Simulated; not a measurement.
# The perfect (9,0) GaN nanotube, part 2 of 4

Aim: is the (9,0) GaN nanotube a metal or a semiconductor?

DFT PBE, plane waves, PAW; relaxation of a wire's period (the session's first sound run).

So far: The structure; The relaxed wire.

## 2. The relaxed wire (continued)

Relaxation path:

| step | energy less that of the first step (eV) | largest force component (eV/Å) | pressure (GPa) | volume (Å³) |
| --- | --- | --- | --- | --- |
| 1 | 0.0000 | 0.5446 | 1.01 | 1404.83 |
| 2 | -0.5743 | 0.1239 | 0.39 | 1403.16 |
| 3 | -0.6112 | 0.0142 | -0.10 | 1401.81 |
| 4 | -0.6126 | 0.0049 | 0.01 | 1401.25 |
| 5* | -0.6099 | 0.0048 | 0.00 | 1401.25 |

Relaxation steps marked * repeat the geometry before them on a plane-wave basis chosen anew for their cell, so energy and pressure can jump there.

Forces are held to the 4 operations that the run works with; a distortion that breaks them can't arise in this run.

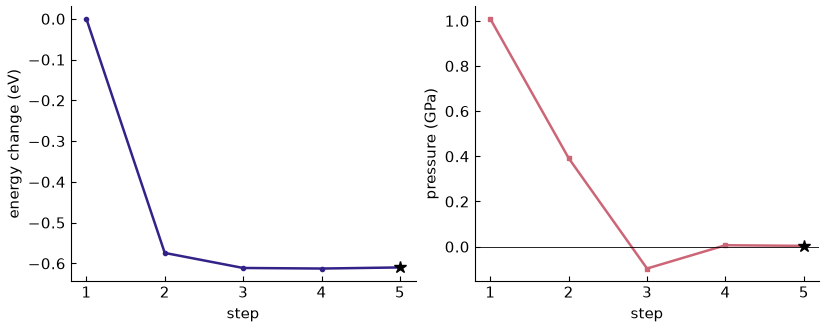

Energy and pressure along the relaxation. Stars mark steps on a basis chosen anew.

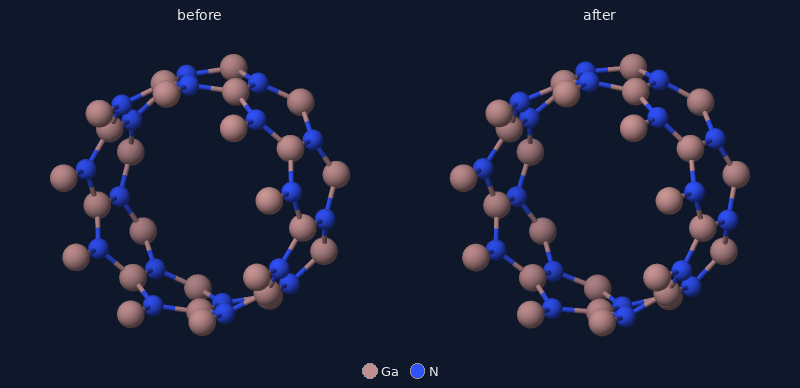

The structure before and after the relaxation, drawn at the same scale.

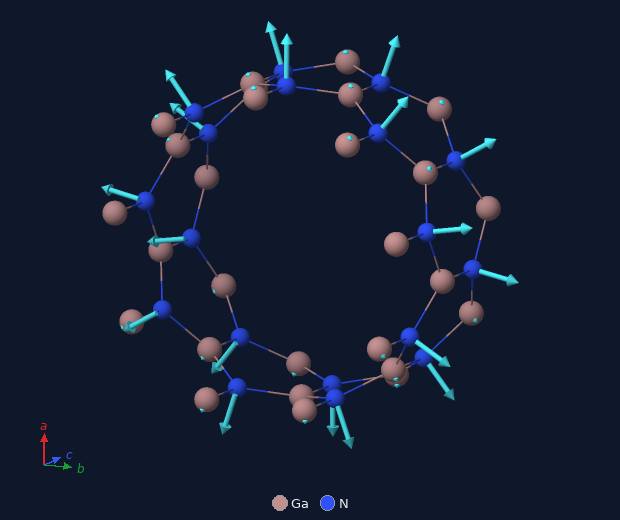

Displacements in the relaxation, exaggerated, measured against the changing cell; the longest in the cell stands for 0.13 Å. Some periodic images of atoms are drawn too.

```
cell as run  before  after  change
      c (Å)   5.550  5.536  -0.3 %
```

The atoms that moved most (Å, along periodic axes as changes of fractional coordinates times the final cell, across vacuum about the mean position):

```
atom      dx      dy     dz  length
 N18   0.134   0.000  0.004   0.134
 N28  -0.134   0.000  0.004   0.134
 N35   0.125   0.045  0.004   0.133
 N36   0.125  -0.045  0.004   0.133
 N10  -0.125   0.045  0.004   0.133
 N11  -0.125  -0.045  0.004   0.133
 N30  -0.101  -0.084  0.004   0.131
 N29  -0.101   0.084  0.004   0.131
```

The relaxed structure:

```xyz
36
Lattice="15.9800 0.0000 0.0000 0.0000 15.8400 0.0000 0.0000 0.0000 5.5359" Properties=species:S:1:pos:R:3
Ga    3.6670    9.4925   -0.0039
Ga    3.6670    6.3475   -0.0039
Ga    5.6905   11.9005   -0.0040
Ga    5.6905    3.9395   -0.0040
Ga    8.7883   12.4460   -0.0040
Ga    8.7883    3.3940   -0.0040
Ga   11.5130   10.8748   -0.0039
Ga   11.5130    4.9652   -0.0039
Ga   12.5907    7.9200   -0.0039
N     3.5516    9.5346    1.8493
N     3.5516    6.3054    1.8493
N     5.6291   12.0070    1.8492
N     5.6291    3.8330    1.8492
N     8.8095   12.5669    1.8492
N     8.8095    3.2731    1.8492
N    11.6072   10.9539    1.8492
N    11.6072    4.8861    1.8492
N    12.7137    7.9200    1.8493
Ga    3.3889    7.9200    2.7640
Ga    4.4666   10.8748    2.7640
Ga    4.4666    4.9652    2.7640
Ga    7.1913   12.4460    2.7640
Ga    7.1913    3.3940    2.7640
Ga   10.2891   11.9005    2.7640
Ga   10.2891    3.9395    2.7640
Ga   12.3126    9.4925    2.7640
Ga   12.3126    6.3475    2.7640
N     3.2659    7.9200    4.6172
N     4.3725   10.9539    4.6172
N     4.3725    4.8861    4.6172
N     7.1701   12.5669    4.6171
N     7.1701    3.2731    4.6171
N    10.3505   12.0070    4.6171
N    10.3505    3.8330    4.6171
N    12.4281    9.5346    4.6172
N    12.4281    6.3054    4.6172
```

This step gave:

```yaml
cell_length_along_the_wire: 5.536 Å
```

The cell's length comes to 5.536 Å with spin left out.

## 3. Bands of the perfect wire

This step: DFT PBE, plane waves, PAW; bands of a perfect wire.

At the relaxed period the bands are computed along the axis; those that cross an energy going forward count the channels that a perfect wire would open there.

input.yaml

```yaml
crystal:
  lattice:
    - [15.98, 0.0, 0.0]
    - [0.0, 15.84, 0.0]
    - [0.0, 0.0, 5.5358576655]
  atoms:
    - { symbol: Ga, position: [0.229476307, 0.599273439, 0.9992918] }
    - { symbol: Ga, position: [0.229476307, 0.400726561, 0.9992918] }
    - { symbol: Ga, position: [0.356101533, 0.751293851, 0.999286458] }
    - { symbol: Ga, position: [0.356101533, 0.248706149, 0.999286458] }
    - { symbol: Ga, position: [0.549955031, 0.785734202, 0.999282508] }
    - { symbol: Ga, position: [0.549955031, 0.214265798, 0.999282508] }
    - { symbol: Ga, position: [0.720464955, 0.686540563, 0.999288448] }
    - { symbol: Ga, position: [0.720464955, 0.313459437, 0.999288448] }
    - { symbol: Ga, position: [0.787904972, 0.5, 0.999290017] }
    - { symbol: "N", position: [0.222250699, 0.601932377, 0.334050838] }
    - { symbol: "N", position: [0.222250699, 0.398067623, 0.334050838] }
    - { symbol: "N", position: [0.352259638, 0.758017988, 0.334043546] }
    - { symbol: "N", position: [0.352259638, 0.241982012, 0.334043546] }
    - { symbol: "N", position: [0.551285551, 0.793362458, 0.334036635] }
    - { symbol: "N", position: [0.551285551, 0.206637542, 0.334036635] }
    - { symbol: "N", position: [0.726356436, 0.691532715, 0.334045967] }
    - { symbol: "N", position: [0.726356436, 0.308467285, 0.334045967] }
    - { symbol: "N", position: [0.795601603, 0.5, 0.334057579] }
    - { symbol: Ga, position: [0.21207163, 0.5, 0.499290017] }
    - { symbol: Ga, position: [0.279511647, 0.686540563, 0.499288448] }
    - { symbol: Ga, position: [0.279511647, 0.313459437, 0.499288448] }
    - { symbol: Ga, position: [0.450021572, 0.785734202, 0.499282508] }
    - { symbol: Ga, position: [0.450021572, 0.214265798, 0.499282508] }
    - { symbol: Ga, position: [0.643875069, 0.751293851, 0.499286458] }
    - { symbol: Ga, position: [0.643875069, 0.248706149, 0.499286458] }
    - { symbol: Ga, position: [0.770500296, 0.599273439, 0.4992918] }
    - { symbol: Ga, position: [0.770500296, 0.400726561, 0.4992918] }
    - { symbol: "N", position: [0.204375, 0.5, 0.834057579] }
    - { symbol: "N", position: [0.273620166, 0.691532715, 0.834045967] }
    - { symbol: "N", position: [0.273620166, 0.308467285, 0.834045967] }
    - { symbol: "N", position: [0.448691051, 0.793362458, 0.834036635] }
    - { symbol: "N", position: [0.448691051, 0.206637542, 0.834036635] }
    - { symbol: "N", position: [0.647716964, 0.758017988, 0.834043546] }
    - { symbol: "N", position: [0.647716964, 0.241982012, 0.834043546] }
    - { symbol: "N", position: [0.777725903, 0.601932377, 0.834050838] }
    - { symbol: "N", position: [0.777725903, 0.398067623, 0.834050838] }
kpoints:
  mp_grid: { grid: [1, 1, 15] }
  band_path: { path: ["Γ", Z], npoints: 90 }
scf:
  occupations: { method: fermi_dirac, width: 0.05 }
hamiltonian:
  xc: pbe
output:
  dos: { e_range: [-5, 4] }
  write_potential: true
  write_density: true
  volumetric_format: npy
```

Command:

```
> dft run input.yaml --threads 4 --pin off --max-ram 16384MiB --backend cpu --events-out ev --progress --plain --runs-dir out
```

Numbers of over 12 decimals in the logs are rounded to 6 here.

The log of the run:

```text
[...]
Crystal: 36 atoms, lattice volume = 1401.254 Å³
Basis set: ecut = 420 eV, 27415 PW (Γ)
Bands: 198, of which v1, the nominal top of the filled ones, is band 162 counted from 1 (161 counted from 0)
Symmetry: 4 space group operations
[...]
k-points: 8 of 15 (time reversal used)
[...]
SCF iter   1: F=—  HF=-75007.965447 eV  |F-HF|=—  |Δ(HF+E_count)|=         —  Δρ=2.02e-3  dr2=5.52e-2  ethr=1.77e-3  ⟨swp⟩=6.1  Hψ=6519  notcnv=0  defer=42
[...]
SCF iter   9: F=-75008.000979 eV  HF=-75008.000979 eV  |F-HF|=7.20e-9  |Δ(HF+E_count)|=   1.29e-8  Δρ=6.78e-7  dr2=5.99e-9  ethr=3.09e-11  ⟨swp⟩=11.5  Hψ=5305  notcnv=0
SCF 1 converged in 9 iterations: F = -75008.000979 eV  dr2 = 5.99e-9
[...]
NSCF: frozen V_eff on 91 k-points
WARN: The output density's exchange-correlation potential varies sharply where the density is thin. Do not read a vacuum level from v_tot or v_xc, or from such a field of the output density. On a cell that repeats whose density bears no net charge and no dipole along the vacuum's axis use v_es (v_loc + v_h of the components); under efield.dipole_correction with no amplitude use v_es + v_field, which holds any externa [...]
SCF converged after 9 iterations
Free energy (F): -75008.000979 eV
[...]
Internal energy: -75008.000979 eV  (E = F + TS)
E sigma→0 (E₀):  -75008.000979 eV
Fermi energy:    -0.052955 eV
[...]
--- Band table (eV; the first three rows and the last of 8) ---
  k-point 0: bands = [... 158 lower, -1.1999, -1.1986, -1.0751, -1.0726, 0.8813, 1.5872, 1.5925, 2.4898, ... 32 higher]
  k-point 1: bands = [... 158 lower, -1.2030, -1.2017, -1.0913, -1.0889, 0.9704, 1.6405, 1.6459, 2.5067, ... 32 higher]
  k-point 2: bands = [... 158 lower, -1.2127, -1.2113, -1.1389, -1.1366, 1.1938, 1.7908, 1.7963, 2.5614, ... 32 higher]
  k-point 7: bands = [... 158 lower, -1.4274, -1.4228, -1.3751, -1.3713, 2.6824, 2.9409, 3.2006, 3.2081, ... 32 higher]
```

It took 17 min on 4 threads of Arm Neoverse V1, shared host; peak memory 14 GiB; 69 min of CPU time.

In the SCF lines HF is the Harris–Foulkes energy and dr2 the Hartree energy of the density residual, in eV; the loop may stop once dr2 is under the threshold and the program's other checks hold. Hψ counts applications of the Hamiltonian.

Numbers from this step:

```
band gap : 1.954 eV
```

The electronic bands at the labelled points (eV, zero at the Fermi level; v1 is the highest filled band, c1 the lowest empty one):

```
point     v4     v3     v2     v1    c1    c2    c3    c4
    Γ  -1.15  -1.15  -1.02  -1.02  0.93  1.64  1.65  2.54
    Z  -1.35  -1.35  -1.34  -1.34  2.87  2.87  3.40  3.40
```

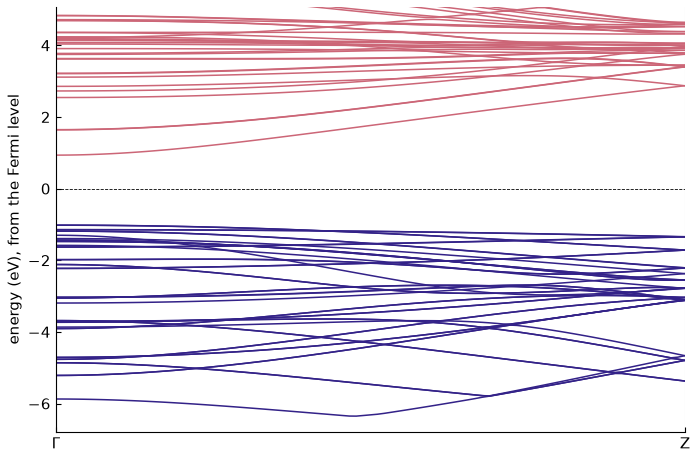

Electronic bands along the path; lines of filled and empty bands in two colours.

The gap is 1.95 eV, with spin left out.

The path shows a direct gap of 1.95 eV (valence top at Γ, conduction bottom at Γ).

[end of part 2 of 4]

[Logs are printed without paths, hosts, clocks, repeated set-up lines and the standing remarks that a program may print on its own settings, such as how far it seeks lower states.]

[Hosts, paths, dates, database ids (printed as entryN), source tags and the programs' standing remarks are cut or masked in the printed files.]
